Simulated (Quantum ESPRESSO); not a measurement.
# The band structure of HgBr₂

A single layer of HgBr₂ with a hexagonal cell, 3.5 Å from its lowest to its highest nuclei; a = 3.945 Å in the plane. These bands were taken from a PBE calculation with spin–orbit coupling by Quantum ESPRESSO (a plane-wave cutoff of 1034 eV). Dots are the computed points. Zero is the top of the valence band.

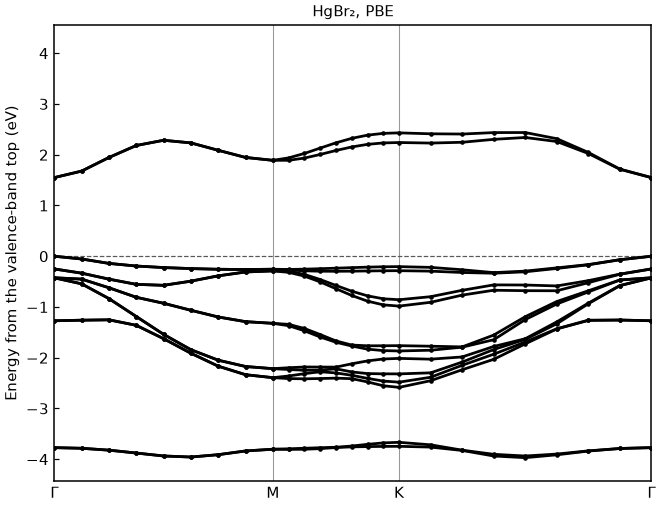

## Questions

1. Where on the path is the highest filled state?
2. Where is the bottom of the conduction band?
3. Is the gap on this path direct, and how large is it?

## Answers

1. At Γ.
2. At Γ.
3. Direct, 1.55 eV.

PBE as a rule gives too small a gap, so the measured one is probably larger.

Measured cost of this study's runs, whether or not they are used above (Quantum ESPRESSO's pw.x, PBE, spin-orbit, HgBr2, 3 atoms, cutoff 76 Ry), all on 4 MPI ranks of Arm Neoverse V1, shared host:

| run | k-mesh | wall time |
| --- | --- | --- |
| SCF | 9×9×1 | 2.5 min |
| bands at fixed density | – | 98 s |

Each time is that of one step. Some steps read the files of earlier runs, which need not all be listed here.

[This study's Quantum ESPRESSO runs used version 7.5.]
